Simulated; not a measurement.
Run report: C$_{18}$Se, geometry relaxation (part 1 of 3)

The run: geometry relaxation of C$_{18}$Se (slab, 19 atoms in the cell). Method and program: DFT LDA, scalar-relativistic, plane waves, PAW, no spin polarisation.

It belongs to a series of runs on one base structure; here: start relaxed. Figures and captions count atoms from 1; the log counts them from 0 in places.

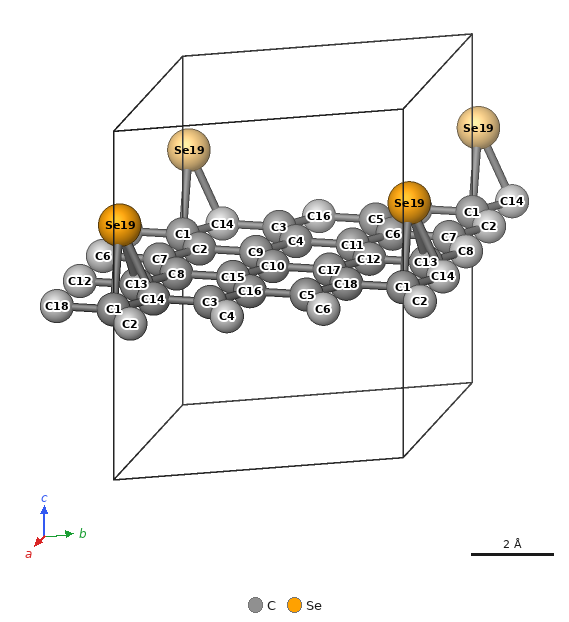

*The starting structure (ball-and-stick view of the cell of the calculation, with the vacuum cut short, seen slightly off an axis; neighbours outside the cell are drawn fainter; atoms are numbered from 1 in the order of the input).*

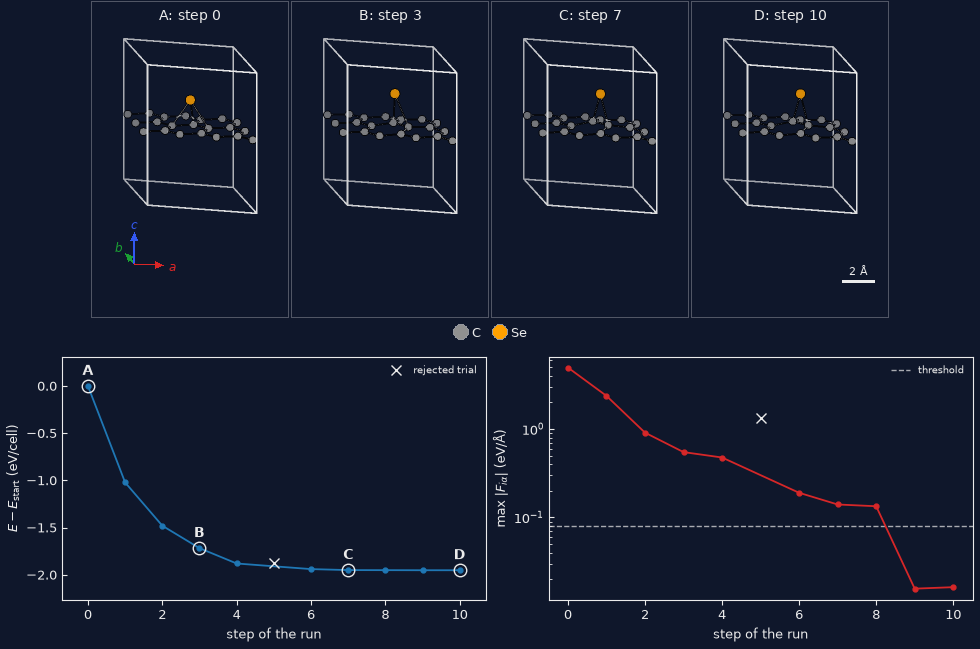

*Frames of the relaxation (ball-and-stick view of the cell of the calculation, with the vacuum cut short (origin shifted), seen slightly off an axis) above the curves, on which the letters mark them (the first geometry is step 0 here and step 1 in the log).*

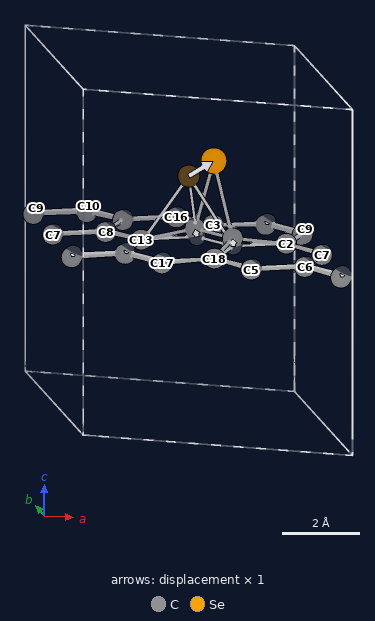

*Start (faint) and end (solid) with the displacements as white arrows, at true length (ball-and-stick view of the cell of the calculation, with the vacuum cut short (origin shifted), seen slightly off an axis).*

The energy falls by 1.951 eV per cell of the calculation in 10 geometry steps. Largest force component: 5 eV/Å at the start, 0.016 eV/Å at the end. The line search rejected the trial step at point 5 (counted from 0) and went back. The largest move is that of Se19, 0.78 Å. By element the largest moves are Se 0.78 Å, C 0.22 Å. The cell stays as it was. Among the contacts that change: C13–Se19 2.229 → 2.887 Å, C1–Se19 2.175 → 2.082 Å, C14–Se19 2.003 → 2.082 Å, C1–C14 1.424 → 1.471 Å. Near contacts open: C13–Se19 (2.23 → 2.89 Å). Among the angles that change: C13–C14–Se19 79.2° → 108.1°, C18–C1–Se19 86.8° → 108.1°, C2–C1–Se19 120.0° → 108.1°. (Atoms are counted from 1 in the order of the input.)

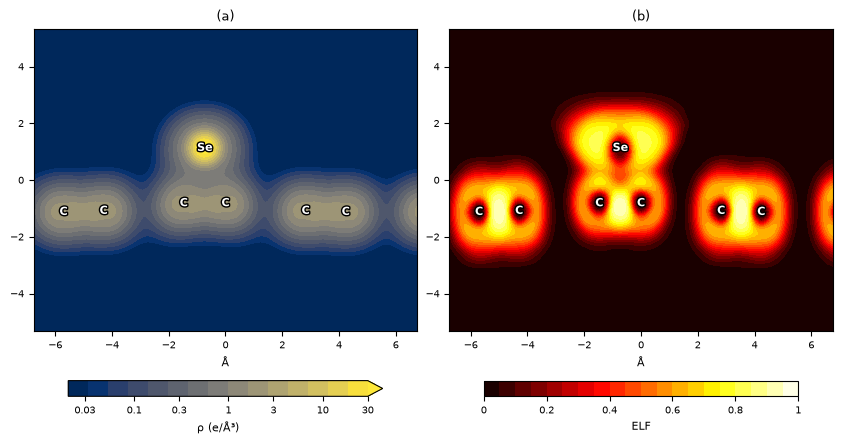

*(a) valence pseudo-density; (b) electron localisation function on the (110) plane of the calculation cell, a cut from vacuum to vacuum.*

The plane passes through C and Se nuclei. C–Se (2.08 Å): the density is about 0.71 e/Å³ at the midpoint; the ELF peaks at about 0.70 between the atoms. The density dies away to nearly zero in the vacuum. The plotted fields are those of the smooth pseudo-waves, so they aren't physical inside the PAW spheres.

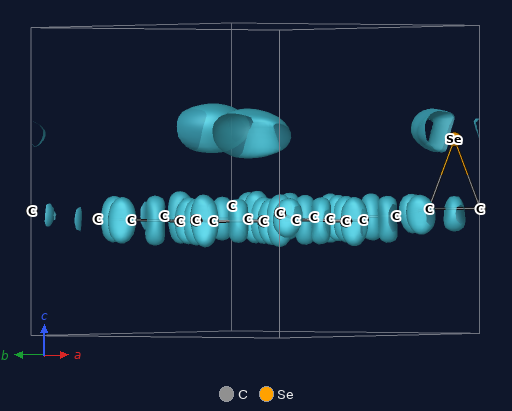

*Isosurface of the electron localisation function at 0.8 (cyan), seen at an oblique angle. Core shells and regions of very low density are left out. Sticks mark near contacts.*

Counts are for one cell; the picture repeats the cell along the surface. C–Se (2.08 Å): the ELF peaks at about 0.70 between the atoms.

The input that produced these results follows, with the program's output.

### Input file
```yaml
crystal:
  lattice:
    - [7.398, 0.0, 0.0]
    - [-3.699, 6.406856, 0.0]
    - [0.0, 0.0, 11.0]
  atoms:
    - { symbol: C, position: [0.0, 0.0, 0.0909091] }
    - { symbol: C, position: [0.2222222, 0.1111111, 0.0909091] }
    - { symbol: C, position: [0.0, 0.3333333, 0.0909091] }
    - { symbol: C, position: [0.2222222, 0.4444444, 0.0909091] }
    - { symbol: C, position: [0.0, 0.6666667, 0.0909091] }
    - { symbol: C, position: [0.2222222, 0.7777778, 0.0909091] }
    - { symbol: C, position: [0.3333333, 0.0, 0.0909091] }
    - { symbol: C, position: [0.5555556, 0.1111111, 0.0909091] }
    - { symbol: C, position: [0.3333333, 0.3333333, 0.0909091] }
    - { symbol: C, position: [0.5555556, 0.4444444, 0.0909091] }
    - { symbol: C, position: [0.3333333, 0.6666667, 0.0909091] }
    - { symbol: C, position: [0.5555556, 0.7777778, 0.0909091] }
    - { symbol: C, position: [0.6666667, 0.0, 0.0909091] }
    - { symbol: C, position: [0.8888889, 0.1111111, 0.0909091] }
    - { symbol: C, position: [0.6666667, 0.3333333, 0.0909091] }
    - { symbol: C, position: [0.8888889, 0.4444444, 0.0909091] }
    - { symbol: C, position: [0.6666667, 0.6666667, 0.0909091] }
    - { symbol: C, position: [0.8888889, 0.7777778, 0.0909091] }
    - { symbol: Se, position: [0.8303244, 0.9808742, 0.2563636] }
basis:
  ecutwfc: 420.0
kpoints:
  mp_grid: { grid: [2, 2, 1] }
hamiltonian:
  xc: lda
scf:
  occupations: { method: fermi_dirac, width: 0.05 }
  lower_state_search: "off"
relax:
  f_tol: 0.08
  max_steps: 25
  adjacent_minimum: "off"
output:
  write_density: true
  write_potential: true
  elf: true
  volumetric_format: npy
```

Run as:
```bash
dft run input.yaml --threads 1 --pin off --max-ram 3072MiB --backend cpu --events-out ev --progress --plain --runs-dir out
```

### Log
```
Engine: dft, aarch64-unknown-linux-gnu
Pseudopotentials: kind: paw
Pseudopotential: C, paw, valence charge 4, recommended cutoff 420 eV (normal), C.paw
Pseudopotential: Se, paw, valence charge 16, recommended cutoff 420 eV (normal), Se.paw
Functional definition: SPW92
  exchange = slater_x
  correlation = pw_c
Crystal: 19 atoms, lattice volume = 521.377 Å³
Basis set: ecut = 420 eV, 10225 PW (Γ)
Bands: 63, of which v1, the nominal top of the filled ones, is band 44 counted from 1 (43 counted from 0)
Symmetry: 1 space group operations
Space group: P1 (ITA 1), of the structure as read, at distance tolerance 8.0e-5 Å
k-points: 4
Non-local potential: C, projectors of the file, l = 0: 2, l = 1: 2, l = 2: 1
Non-local potential: Se, projectors of the file, l = 0: 2, l = 1: 2, l = 2: 3, l = 3: 1
PAW form: soft (Blöchl's): semilocal exchange-correlation on the pseudo side does not see the compensation charge
PAW frozen core: C, regenerated for the run's functional, and the local potential with it (the file was generated under x = pbe(κ = 0.804, μ = 0.2195149727645171), c = pbe(β = 0.06672455060314922))
PAW frozen core: Se, regenerated for the run's functional, and the local potential with it (the file was generated under x = pbe(κ = 0.804, μ = 0.2195149727645171), c = pbe(β = 0.06672455060314922))
PAW one-centre angular grid: C, 110 points (default); XC on 64 Gauss nodes
PAW one-centre angular grid: Se, 590 points (default); XC on 64 Gauss nodes
Initial density: superposition of atomic densities (neutral atoms: chi_scale 0, normalization atom), corrected by the library's trained network
Initial wavefunctions: pseudopotential atomic-orbital guess
Functional: x = slater, c = lda
SCF iter   1: F=—  HF=-9751.834599 eV  |F-HF|=—  |Δ(HF+E_count)|=         —  Δρ=6.70e-3  dr2=2.63e-1  ethr=1.77e-3  ⟨swp⟩=12.8  Hψ=1650  notcnv=0  defer=33
preconditioner: auto → LDOS  [metal: Δε(μ)=0.085 eV  Ē_g=13.914 eV  σ=0.050 eV  W_gap=0.39  n_scr=72 (ndim 8)  ℏωp=14.4 eV  f_vac=0.622  D(μ)=5.57/eV (n_scr^D=22)  β→1.0]
SCF iter   2: F=—  HF=-9751.801977 eV  |F-HF|=—  |Δ(HF+E_count)|=   3.26e-2  Δρ=2.28e-3  dr2=3.15e-2  ethr=2.99e-4  ⟨swp⟩=3.2  Hψ=440  notcnv=0  defer=47
SCF iter   3: F=—  HF=-9751.800195 eV  |F-HF|=—  |Δ(HF+E_count)|=   1.78e-3  Δρ=9.49e-4  dr2=8.21e-3  ethr=3.58e-5  ⟨swp⟩=2.0  Hψ=377  notcnv=0  defer=47
SCF iter   4: F=—  HF=-9751.798929 eV  |F-HF|=—  |Δ(HF+E_count)|=   1.27e-3  Δρ=3.73e-4  dr2=1.11e-3  ethr=9.33e-6  ⟨swp⟩=2.0  Hψ=319  notcnv=0  defer=47
SCF iter   5: F=—  HF=-9751.798826 eV  |F-HF|=—  |Δ(HF+E_count)|=   1.03e-4  Δρ=1.49e-4  dr2=2.26e-4  ethr=1.26e-6  ⟨swp⟩=2.0  Hψ=326  notcnv=0  defer=47
SCF iter   6: F=-9751.798791 eV  HF=-9751.798817 eV  |F-HF|=2.62e-5  |Δ(HF+E_count)|=   9.48e-6  Δρ=5.93e-5  dr2=4.10e-5  ethr=1.14e-7  ⟨swp⟩=10.0  Hψ=2078  notcnv=0
SCF 1 converged in 6 iterations: F = -9751.798791 eV  dr2 = 4.10e-5
  greatest PAW one-centre occupation: 1.000 electrons in one spin orbital (limit 2), on the Se atom at site 18 (counted from 0), in its partial waves of l = 2
relax step   1: F+E_penalty+E_count = -9751.79879051 eV  Δ(F+E_penalty+E_count) = +0.000e0 eV  max|allowed force component| = 4.960e0 eV/Å  Δτ_max = 0.0000 Å  (6 SCF iters, dr2 threshold 1.00e-4 eV, accepted)
Initial density: handed on by an earlier stage of this run
Initial wavefunctions: those handed on with the density
iter 1 solved again at ethr=3.53e-4 eV; its pass at ethr=3.10e-3 eV (dr2=3.11e-1 eV) is discarded
SCF iter   1: F=—  HF=-9752.893060 eV  |F-HF|=—  |Δ(HF+E_count)|=         —  Δρ=6.88e-3  dr2=2.94e-1  ethr=3.53e-4  ⟨swp⟩=1.2  Hψ=934  notcnv=0  defer=47
preconditioner: auto → LDOS  [metal: Δε(μ)=0.023 eV  Ē_g=13.842 eV  σ=0.050 eV  W_gap=0.11  n_scr=72 (ndim 8)  ℏωp=14.4 eV  f_vac=0.615  D(μ)=4.94/eV (n_scr^D=22)  β→1.0]
SCF iter   2: F=—  HF=-9752.845210 eV  |F-HF|=—  |Δ(HF+E_count)|=   4.78e-2  Δρ=3.44e-3  dr2=1.03e-1  ethr=3.34e-4  ⟨swp⟩=2.2  Hψ=354  notcnv=0  defer=47
SCF iter   3: F=—  HF=-9752.822465 eV  |F-HF|=—  |Δ(HF+E_count)|=   2.27e-2  Δρ=8.76e-4  dr2=9.80e-3  ethr=1.18e-4  ⟨swp⟩=2.0  Hψ=440  notcnv=0  defer=47
SCF iter   4: F=—  HF=-9752.820762 eV  |F-HF|=—  |Δ(HF+E_count)|=   1.70e-3  Δρ=2.74e-4  dr2=7.48e-4  ethr=1.11e-5  ⟨swp⟩=2.0  Hψ=328  notcnv=0  defer=47
SCF iter   5: F=—  HF=-9752.820712 eV  |F-HF|=—  |Δ(HF+E_count)|=   5.02e-5  Δρ=1.22e-4  dr2=1.36e-4  ethr=8.50e-7  ⟨swp⟩=2.5  Hψ=342  notcnv=0  defer=47
SCF iter   6: F=-9752.820708 eV  HF=-9752.820724 eV  |F-HF|=1.53e-5  |Δ(HF+E_count)|=   1.21e-5  Δρ=6.07e-5  dr2=2.96e-5  ethr=1.14e-7  ⟨swp⟩=10.0  Hψ=2065  notcnv=0
SCF 2 converged in 6 iterations: F = -9752.820708 eV  dr2 = 2.96e-5
relax step   2: F+E_penalty+E_count = -9752.82070831 eV  Δ(F+E_penalty+E_count) = -1.022e0 eV  max|allowed force component| = 2.373e0 eV/Å  Δτ_max = 0.1948 Å  (6 SCF iters, dr2 threshold 1.00e-4 eV, accepted)
SCF iter   1: F=—  HF=-9753.326102 eV  |F-HF|=—  |Δ(HF+E_count)|=         —  Δρ=5.92e-3  dr2=1.67e-1  ethr=2.99e-3  ⟨swp⟩=3.5  Hψ=610  notcnv=0  defer=47
preconditioner: auto → LDOS  [metal: Δε(μ)=0.051 eV  Ē_g=13.819 eV  σ=0.050 eV  W_gap=0.25  n_scr=72 (ndim 8)  ℏωp=14.4 eV  f_vac=0.611  D(μ)=4.71/eV (n_scr^D=22)  β→1.0]
SCF iter   2: F=—  HF=-9753.297577 eV  |F-HF|=—  |Δ(HF+E_count)|=   2.85e-2  Δρ=2.88e-3  dr2=7.15e-2  ethr=1.90e-4  ⟨swp⟩=2.2  Hψ=498  notcnv=0  defer=47
SCF iter   3: F=—  HF=-9753.279731 eV  |F-HF|=—  |Δ(HF+E_count)|=   1.78e-2  Δρ=7.98e-4  dr2=7.18e-3  ethr=8.13e-5  ⟨swp⟩=2.0  Hψ=353  notcnv=0  defer=47
SCF iter   4: F=—  HF=-9753.278502 eV  |F-HF|=—  |Δ(HF+E_count)|=   1.23e-3  Δρ=1.93e-4  dr2=2.90e-4  ethr=8.16e-6  ⟨swp⟩=2.0  Hψ=341  notcnv=0  defer=47
SCF iter   5: F=-9753.278480 eV  HF=-9753.278495 eV  |F-HF|=1.50e-5  |Δ(HF+E_count)|=   6.91e-6  Δρ=7.04e-5  dr2=4.37e-5  ethr=1.14e-7  ⟨swp⟩=10.0  Hψ=2115  notcnv=0
SCF 3 converged in 5 iterations: F = -9753.278480 eV  dr2 = 4.37e-5
relax step   3: F+E_penalty+E_count = -9753.27847998 eV  Δ(F+E_penalty+E_count) = -4.578e-1 eV  max|allowed force component| = 9.108e-1 eV/Å  Δτ_max = 0.1921 Å  (5 SCF iters, dr2 threshold 1.00e-4 eV, accepted)
SCF iter   1: F=—  HF=-9753.573038 eV  |F-HF|=—  |Δ(HF+E_count)|=         —  Δρ=6.87e-3  dr2=1.68e-1  ethr=2.26e-3  ⟨swp⟩=4.5  Hψ=629  notcnv=0  defer=47
preconditioner: auto → LDOS  [metal: Δε(μ)=0.095 eV  Ē_g=13.830 eV  σ=0.050 eV  W_gap=0.44  n_scr=72 (ndim 8)  ℏωp=14.4 eV  f_vac=0.608  D(μ)=4.07/eV (n_scr^D=22)  β→1.0]
SCF iter   2: F=—  HF=-9753.530987 eV  |F-HF|=—  |Δ(HF+E_count)|=   4.21e-2  Δρ=2.68e-3  dr2=4.21e-2  ethr=1.91e-4  ⟨swp⟩=2.5  Hψ=491  notcnv=0  defer=47
SCF iter   3: F=—  HF=-9753.516796 eV  |F-HF|=—  |Δ(HF+E_count)|=   1.42e-2  Δρ=6.42e-4  dr2=3.33e-3  ethr=4.78e-5  ⟨swp⟩=2.0  Hψ=369  notcnv=0  defer=47
SCF iter   4: F=—  HF=-9753.516332 eV  |F-HF|=—  |Δ(HF+E_count)|=   4.64e-4  Δρ=3.27e-4  dr2=8.57e-4  ethr=3.79e-6  ⟨swp⟩=2.0  Hψ=361  notcnv=0  defer=47
SCF iter   5: F=—  HF=-9753.516187 eV  |F-HF|=—  |Δ(HF+E_count)|=   1.44e-4  Δρ=1.05e-4  dr2=9.95e-5  ethr=9.73e-7  ⟨swp⟩=2.0  Hψ=327  notcnv=0  defer=47
[...]
relax step   4: F+E_penalty+E_count = -9753.51619036 eV  Δ(F+E_penalty+E_count) = -2.377e-1 eV  max|allowed force component| = 5.487e-1 eV/Å  Δτ_max = 0.2000 Å  (6 SCF iters, dr2 threshold 1.00e-4 eV, accepted)
preconditioner: auto → LDOS  [insulator: Δε(μ)=0.207 eV  Ē_g=13.843 eV  σ=0.050 eV  W_gap=0.78  n_scr=72 (ndim 8)  ℏωp=14.4 eV  f_vac=0.608  D(μ)=2.01/eV (n_scr^D=2)  ε∞_Penn≈2.1  β→1.0]
```

Timing: the LDA relaxation behind this (19 atoms in its input) needed 68 s of wall time on one thread of Arm Neoverse V1, with a peak memory of 0.59 GiB. The host was shared, so the time is rough. The program was a development build.
